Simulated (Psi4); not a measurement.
**Polarizability calculation of C3HP**

The run: polarizability calculation of C3HP, SMILES C#CC#P. Method and program: B3LYP/def2-TZVPD, RKS (Psi4 1.11).

The geometry comes from this level: GFN2-xTB.

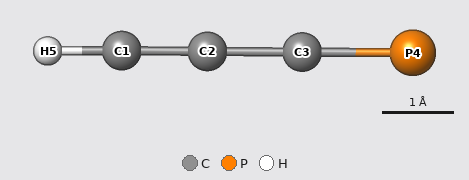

The structure as given in the input (ball-and-stick view, seen at a tilt; atoms are numbered from 1 in the order of the input).

## Input file (input.in)
```
memory 1600 mb

molecule {
  0 1
  C      0.178030     1.096660    -0.795450
  C      0.021240     0.124130    -0.089430
  C     -0.154790    -0.948700     0.693800
  P     -0.355060    -2.201220     1.610070
  H      0.310590     1.929140    -1.418980
  symmetry c1
}

set puream true
set scf_type df
set dft_radial_points 250
set dft_spherical_points 1202

properties('b3lyp/def2-TZVPD', properties=['dipole_polarizabilities'])
print_variables()
```

Hardware: 1 thread of Intel Xeon (Sapphire Rapids), 16 GiB of memory available, shared host.

Command:
```bash
psi4 -i input.in -o input.out -n 1
```

## Output
```
Psi4 1.11 release

   => Loading Basis Set <=

    Name: DEF2-TZVPD
    Role: ORBITAL
    Keyword: BASIS

         ---------------------------------------------------------
                                   SCF
                              RKS Reference
                        1 Threads,   1525 MiB Core
         ---------------------------------------------------------

  ==> Geometry <==

    Molecular point group: c1
    Full point group: C1

    Geometry (in Angstrom), charge = 0, multiplicity = 1:

       Center              X                  Y                   Z               Mass
    ------------   -----------------  -----------------  -----------------  -----------------
         C            0.327346366413     2.022951243761    -1.474264417730    12.000000000000
         C            0.170556366413     1.050421243761    -0.768244417730    12.000000000000
         C           -0.005473633587    -0.022408756239     0.014985582270    12.000000000000
         P           -0.205743633587    -1.274928756239     0.931255582270    30.973761998420
         H            0.459906366413     2.855431243761    -2.097794417730     1.007825032230

  Running in c1 symmetry.

  Rotational constants: A =  63352.61916  B =      0.08941  C =      0.08941 [cm^-1]
  Rotational constants: A = 1899263741.72385  B =   2680.47687  C =   2680.47422 [MHz]
  Nuclear repulsion =  102.654797531846782

  Charge       = 0
  Multiplicity = 1
  Electrons    = 34
  Nalpha       = 17
  Nbeta        = 17

  ==> Algorithm <==

  SCF Algorithm Type is DF.
  DIIS enabled.
  MOM disabled.
  Fractional occupation disabled.
  Guess Type is SAD.
  Energy threshold   = 1.00e-06
  Density threshold  = 1.00e-06
  Integral threshold = 1.00e-12

  ==> Primary Basis <==

  Basis Set: DEF2-TZVPD
    Blend: DEF2-TZVPD
    Number of shells: 59
    Number of basis functions: 163
    Number of Cartesian functions: 187
    Spherical Harmonics?: true
    Max angular momentum: 3

  ==> DFT Potential <==

   => LibXC <=

    Version 7.1.2

   => Composite Functional: B3LYP <=

    B3LYP Hyb-GGA Exchange-Correlation Functional

    Deriv               =              1
    GGA                 =           TRUE
    Meta                =          FALSE

    Exchange Hybrid     =           TRUE
    MP2 Hybrid          =          FALSE

   => Exchange Functionals <=

    0.0800   Slater exchange
    0.7200         Becke 88

   => Exact (HF) Exchange <=

    0.2000               HF

   => Correlation Functionals <=

    0.1900   Vosko, Wilk & Nusair (VWN5_RPA)
    0.8100   Lee, Yang & Parr

   => LibXC Density Thresholds  <==

    XC_HYB_GGA_XC_B3LYP:  1.00E-15

   => Molecular Quadrature <=

    Radial Scheme          =       TREUTLER
    Pruning Scheme         =           NONE
    Nuclear Scheme         =       TREUTLER

    Blocking Scheme        =         OCTREE
    BS radius alpha        =              1
    Pruning alpha          =              1
    Radial Points          =            250
    Spherical Points       =           1202
    Total Points           =        1428153
    Total Blocks           =           9419
    Max Points             =            256
    Max Functions          =            156
    Weights Tolerance      =       1.00E-15

   => Loading Basis Set <=

    Name: (DEF2-TZVPD AUX)
    Role: JKFIT
    Keyword: DF_BASIS_SCF

  ==> Integral Setup <==

  DFHelper Memory: AOs need 0.079 GiB; user supplied 0.079 GiB.
  SCF_SUBTYPE=INCORE selected. In-core MEM_DF algorithm will be used.
  Using in-core AOs.

  ==> MemDFJK: Density-Fitted J/K Matrices <==

    J tasked:                   Yes
    K tasked:                   Yes
    wK tasked:                   No
    Memory [MiB]:                80
    Algorithm:                 Core
    Schwarz Cutoff:           1E-12
    Mask sparsity (%):       2.0023
    Fitting Condition:        1E-10

   => Auxiliary Basis Set <=

  Basis Set: (DEF2-TZVPD AUX)
    Blend: DEF2-UNIVERSAL-JKFIT
    Number of shells: 119
    Number of basis functions: 371
    Number of Cartesian functions: 442
    Spherical Harmonics?: true
    Max angular momentum: 4

  Cached 16.7% of DFT collocation blocks in 0.896 [GiB].

  Minimum eigenvalue in the overlap matrix is 3.6200264260E-07.
  Reciprocal condition number of the overlap matrix is 4.0210263859E-08.
    Using symmetric orthogonalization.

  ==> Pre-Iterations <==

  SCF Guess: Superposition of Atomic Densities via on-the-fly atomic UHF (no occupation information).

   -------------------------
    Irrep   Nso     Nmo
   -------------------------
     A        163     163
   -------------------------
    Total     163     163
   -------------------------

  ==> Iterations <==

                           Total Energy        Delta E     RMS |[F,P]|

   @DF-RKS iter SAD:  -455.53012821699861   -4.55530e+02   0.00000e+00
   @DF-RKS iter   1:  -455.59653251638565   -6.64043e-02   6.43565e-03 DIIS/ADIIS
   @DF-RKS iter   2:  -450.54747969207193    5.04905e+00   1.43425e-02 DIIS/ADIIS
   @DF-RKS iter   3:  -456.14590614262818   -5.59843e+00   2.09884e-03 DIIS/ADIIS
   @DF-RKS iter   4:  -456.03997596243806    1.05930e-01   3.17255e-03 DIIS/ADIIS
   @DF-RKS iter   5:  -456.22008158117296   -1.80106e-01   9.03305e-04 DIIS/ADIIS
   @DF-RKS iter   6:  -456.23029213643196   -1.02106e-02   3.06702e-04 DIIS/ADIIS
   @DF-RKS iter   7:  -456.23173875476618   -1.44662e-03   6.83250e-05 DIIS
   @DF-RKS iter   8:  -456.23178136525485   -4.26105e-05   3.80493e-05 DIIS
   @DF-RKS iter   9:  -456.23180464543594   -2.32802e-05   3.51363e-06 DIIS
   @DF-RKS iter  10:  -456.23180485394516   -2.08509e-07   1.22433e-06 DIIS
   @DF-RKS iter  11:  -456.23180488329700   -2.93518e-08   1.23631e-07 DIIS
  Energy and wave function converged.

  ==> Post-Iterations <==

   Electrons on quadrature grid:
      Ntotal   =   33.9999999981 ; deviation = -1.911e-09

    Orbital Energies [Eh]
    ---------------------

    Doubly Occupied:

       1A    -77.074413     2A    -10.224109     3A    -10.210591
       4A    -10.206985     5A     -6.561250     6A     -4.721747
       7A     -4.721746     8A     -4.718882     9A     -0.810520
      10A     -0.727373    11A     -0.624426    12A     -0.545518
      13A     -0.377234    14A     -0.365444    15A     -0.365443
      16A     -0.263822    17A     -0.263819

    Virtual:

      18A     -0.090385    19A     -0.090378    20A      0.008407
      21A      0.027145    22A      0.041312    23A      0.060862
      24A      0.060907    25A      0.071644    26A      0.111443
      27A      0.111443    28A      0.136164    29A      0.136172
      30A      0.138915    31A      0.161807    32A      0.161876
      33A      0.173405    34A      0.185708    35A      0.185708
      36A      0.191287    37A      0.191289    38A      0.201625
      39A      0.232804    40A      0.257903    41A      0.258999
      42A      0.260441    43A      0.276396    44A      0.288435
      45A      0.288435    46A      0.300128    47A      0.329568
      48A      0.362452    49A      0.362478    50A      0.371367
      51A      0.371367    52A      0.424829    53A      0.424841
      54A      0.465300    55A      0.465300    56A      0.483216
      57A      0.484495    58A      0.485922    59A      0.522720
      60A      0.561740    61A      0.561745    62A      0.578138
      63A      0.611984    64A      0.642170    65A      0.642212
      66A      0.702998    67A      0.716263    68A      0.716268
      69A      0.740670    70A      0.740670    71A      0.778844
      72A      0.794677    73A      0.860460    74A      0.880663
      75A      0.880663    76A      0.906858    77A      0.907768
      78A      0.932631    79A      1.018661    80A      1.105509
      81A      1.105529    82A      1.107091    83A      1.168371
      84A      1.169586    85A      1.316670    86A      1.336610
      87A      1.336610    88A      1.344096    89A      1.344096
      90A      1.376009    91A      1.376311    92A      1.455768
      93A      1.492463    94A      1.492495    95A      1.493643
      96A      1.493696    97A      1.629836    98A      1.633412
      99A      1.633453   100A      1.672984   101A      1.695404
     102A      1.695638   103A      1.813514   104A      1.814144
     105A      1.818518   106A      1.890587   107A      1.920853
     108A      1.920884   109A      2.072522   110A      2.154282
     111A      2.217881   112A      2.218510   113A      2.272407
     114A      2.455999   115A      2.455999   116A      2.459011
     117A      2.459202   118A      2.484067   119A      2.484085
     120A      2.608996   121A      2.679724   122A      2.679724
     123A      2.781500   124A      2.900151   125A      2.900152
     126A      2.933779   127A      2.934098   128A      2.972370
     129A      2.972370   130A      3.028674   131A      3.029227
     132A      3.077351   133A      3.082871   134A      3.082880
     135A      3.112122   136A      3.167635   137A      3.167636
     138A      3.254167   139A      3.254167   140A      3.466186
     141A      3.480576   142A      3.483753   143A      3.584715
     144A      3.585040   145A      3.596616   146A      3.910721
     147A      3.949703   148A      3.949704   149A      4.464850
     150A      4.587753   151A      4.588031   152A      4.887019
     153A      5.097773   154A      5.098149   155A      5.339208
     156A      5.769353   157A      7.302299   158A      7.302420
     159A      8.051925   160A     15.537129   161A     22.627626
     162A     23.058310   163A     24.395969

    Final Occupation by Irrep:
              A
    DOCC [    17 ]
    NA   [    17 ]
    NB   [    17 ]

  @DF-RKS Final Energy:  -456.23180488329700

   => Energetics <=

    Nuclear Repulsion Energy =            102.6547975318467820
    One-Electron Energy =                -829.2323266982643872
    Two-Electron Energy =                 302.4681089940094694
    DFT Exchange-Correlation Energy =     -32.1223847108888094
    Empirical Dispersion Energy =           0.0000000000000000
    VV10 Nonlocal Energy =                  0.0000000000000000
    Total Energy =                       -456.2318048832970021

Computation Completed

Properties will be evaluated at   0.000000,   0.000000,   0.000000 [a0]

Properties computed using the B3LYP density matrix

 Multipole Moments:

 ------------------------------------------------------------------------------------
     Multipole            Electronic (a.u.)      Nuclear  (a.u.)        Total (a.u.)
 ------------------------------------------------------------------------------------

 L = 1.  Multiply by 2.5417464519 to convert [e a0] to [Debye]
 Dipole X            :         -0.5778956            0.6204471            0.0425515
 Dipole Y            :         -3.5880432            3.8499056            0.2618623
 Dipole Z            :          2.6268786           -2.8234402           -0.1965615
 Magnitude           :                                                    0.3301802

 ------------------------------------------------------------------------------------

         ---------------------------------------------------------
                       CPSCF Linear Response Solver
         ---------------------------------------------------------

   ==> Requested Responses <==

    Dipole polarizabilities

   ==> Coupled-Perturbed RKS Solver <==

    Maxiter             =         100
    Convergence         =   1.000E-06
    Number of equations =           3
   -----------------------------------------------------
     Iter   Residual RMS      Max RMS  Remain  Time [s]
   -----------------------------------------------------
    Guess      3.786e+00    4.482e+00       3        17
        1      1.488e+00    1.633e+00       3        34
        2      5.803e-01    6.133e-01       3        52
        3      2.504e-01    2.990e-01       3        69
        4      7.267e-02    7.698e-02       3        86
        5      1.691e-02    1.768e-02       3       103
        6      4.699e-03    6.172e-03       3       121
        7      9.110e-04    1.032e-03       3       138
        8      2.479e-04    3.005e-04       3       155
        9      3.425e-05    4.285e-05       3       173
       10      8.107e-06    9.710e-06       3       190
       11      1.101e-06    1.183e-06       3       207
       12      2.901e-07    3.456e-07       0       225
   -----------------------------------------------------

    Solver has converged.

   ==> Response Properties <==

    => Dipole polarizabilities <=

              X          Y          Z
    ----- ---------- ---------- ----------
      X     42.50936    8.57996   -6.25545
      Y      8.57996   94.21182  -38.70647
      Z     -6.25545  -38.70648   69.34327

	total time  =        306 seconds =       5.10 minutes

  Variable Map:
  ----------------------------------------------------------------------------
  "CURRENT ENERGY"              =>    -456.231804883297
  "CURRENT REFERENCE ENERGY"    =>    -456.231804883297
  "DD SOLVATION ENERGY"         =>       0.000000000000
  "DFT FUNCTIONAL TOTAL ENERGY" =>    -456.231804883297
  "DFT TOTAL ENERGY"            =>    -456.231804883297
  "DFT VV10 ENERGY"             =>       0.000000000000
  "DFT XC ENERGY"               =>     -32.122384710889
  "DIPOLE POLARIZABILITY XX"    =>      42.509357703745
  "DIPOLE POLARIZABILITY XY"    =>       8.579960962007
  "DIPOLE POLARIZABILITY XZ"    =>      -6.255450852658
  "DIPOLE POLARIZABILITY YX"    =>       8.579960129531
  "DIPOLE POLARIZABILITY YY"    =>      94.211819596831
  "DIPOLE POLARIZABILITY YZ"    =>     -38.706474852066
  "DIPOLE POLARIZABILITY ZX"    =>      -6.255450350196
  "DIPOLE POLARIZABILITY ZY"    =>     -38.706475585494
  "DIPOLE POLARIZABILITY ZZ"    =>      69.343270645427
  "GRID ELECTRONS ALPHA"        =>      16.999999999044
  "GRID ELECTRONS BETA"         =>      16.999999999044
  "GRID ELECTRONS TOTAL"        =>      33.999999998089
  "NUCLEAR REPULSION ENERGY"    =>     102.654797531847
  "ONE-ELECTRON ENERGY"         =>    -829.232326698264
  "PCM POLARIZATION ENERGY"     =>       0.000000000000
  "PE ENERGY"                   =>       0.000000000000
  "SCF ITERATION ENERGY"        =>    -456.231804883297
  "SCF ITERATIONS"              =>      11.000000000000
  "SCF TOTAL ENERGY"            =>    -456.231804883297
  "TWO-ELECTRON ENERGY"         =>     302.468108994009
  "XC GRID RADIAL POINTS"       =>     250.000000000000
  "XC GRID SPHERICAL POINTS"    =>    1202.000000000000
  "XC GRID TOTAL POINTS"        => 1428153.000000000000

  Array Variable Map:
  ----------------------------------------------------------------------------
  "B3LYP DIPOLE"                =>       0.042551463896 ... -0.196561548260 1 by 3
  "SCF DIPOLE"                  =>       0.042551463896 ... -0.196561548260 1 by 3
  "SCF TOTAL ENERGIES"          =>    -455.530128216999 ... -456.231804883297 1 by 12

    Psi4 run time: 0:05:05.91
```

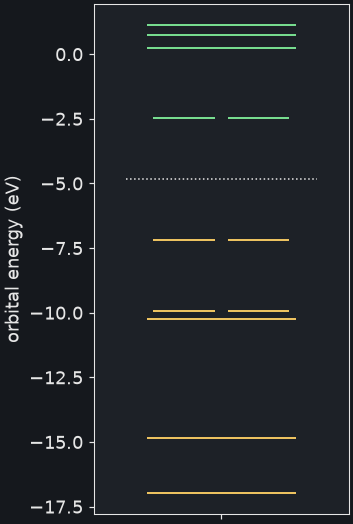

Orbital energies near the frontier; the dotted line parts filled from empty levels, and levels within 0.02 eV of each other stand side by side. Highest filled −7.18 eV, lowest empty −2.46 eV, 4.72 eV apart.

## Key numbers

| quantity | value |
| --- | --- |
| outcome | converged |
| total energy | −456.231805 hartree |
| basis functions | 163 |
| HOMO | −7.18 eV |
| LUMO | −2.46 eV |
| dipole moment | 0.84 D |
| wall time | 5.1 min |
| peak memory | 1.3 GiB |
